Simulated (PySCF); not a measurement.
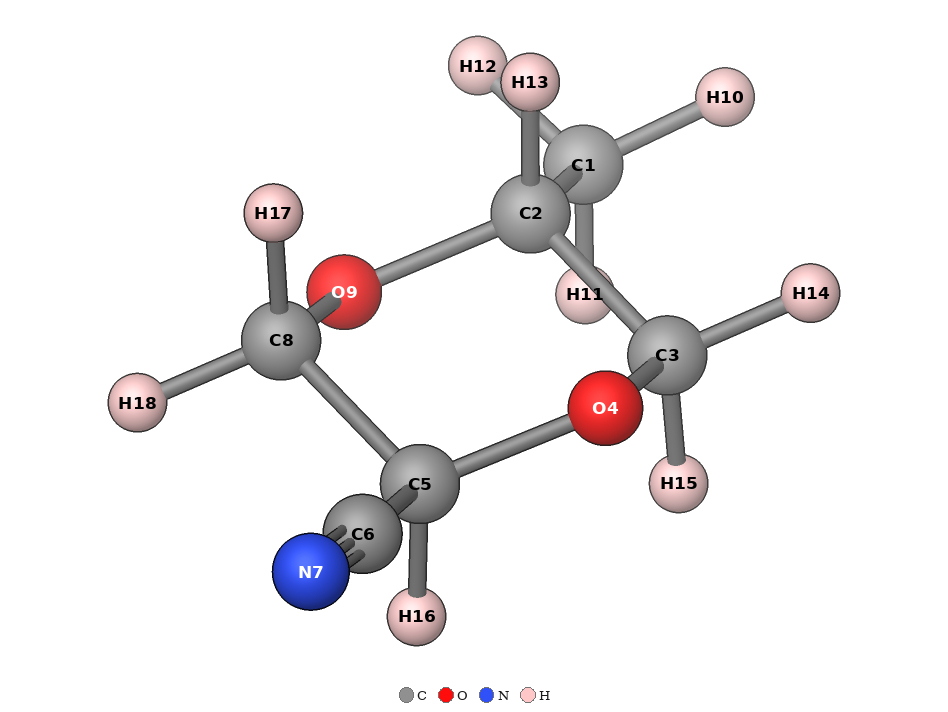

Atoms fade into the background with distance from the viewer. The geometry was computed by an optimisation with PBE0-D3(BJ)/def2-SVP. No frequency run is at hand to confirm it as a minimum.

Question: What is the conformation of the ring C2–C3–O4–C5–C8–O9?

Answer: It is a chair (Cremer–Pople θ = 1°, folded into 0 to 90°). The Cremer–Pople amplitude Q is 0.55 Å.

Question: Give the torsion angles round the ring, beginning with the bond from its second to its third atom.

Answer: 57°, −57°, 57°, −58°, 57°, −55°.

Question: Are the substituents other than hydrogen axial or equatorial?

Answer: C1 on C2 is equatorial; C6 on C5 is equatorial.

Cost: the PBE0-D3(BJ)/def2-SVP geometry optimisation behind this (18 atoms in its input) needed 2.2 min on one thread (processor not recorded).
